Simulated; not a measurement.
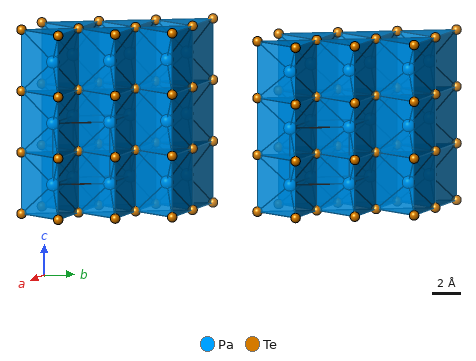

Two geometries of a crystal of PaTe (built on the WC type) (coarse preliminary run), drawn at one scale. One is the start of a relaxation, the other its converged end. The picture is a polyhedral view of the cell of the calculation, repeated 1 × 2 × 2 with one cell outlined, seen slightly off an axis.

Method: DFT PBEsol, scalar-relativistic, plane waves, PAW. Settings: plane-wave cutoff 420 eV; k-point mesh 6 × 6 × 4; occupations gaussian; smearing width 0.05 eV; collinear spin; cell relaxed at fixed volume; force threshold 0.04 eV/Å; at most 40 steps.

Q: Which geometry has the lower energy?

A: The left one is the relaxed one. Case: volume 32.699 Å^3/atom. The atoms keep their places relative to the cell (all moves are under 0.005 Å). The drawn cell changes at constant volume: a = b 4.293 → 4.131 Å (−3.8 %), c 4.097 → 4.426 Å (+8.0 %). Some distances before and after: Pa–Te 3.216 → 3.253 Å. Bond angles that change, for instance: Pa–Te–Pa 79.1° → 85.7°, Te–Pa–Te 79.1° → 85.7°, Te–Pa–Te 83.8° → 78.8°. The space group stays P-6m2 (No. 187). The energy falls by 42.5 meV per cell of the calculation in 2 accepted moves (3 points after the start). All forces vanish by symmetry, so only the cell relaxes. Pressure: −8.46 GPa at the start and −10.49 GPa at the end. At 1 point the geometry stayed and the basis and grid were re-selected for the new cell (energy shift of 0.1 meV per cell of the calculation at most each time). Cost: 15 s on 4 threads of Arm Neoverse V1 (shared host), peak memory 0.44 GiB.

Limits of the set-up: the k-point mesh is coarse for a cell with partly filled bands.
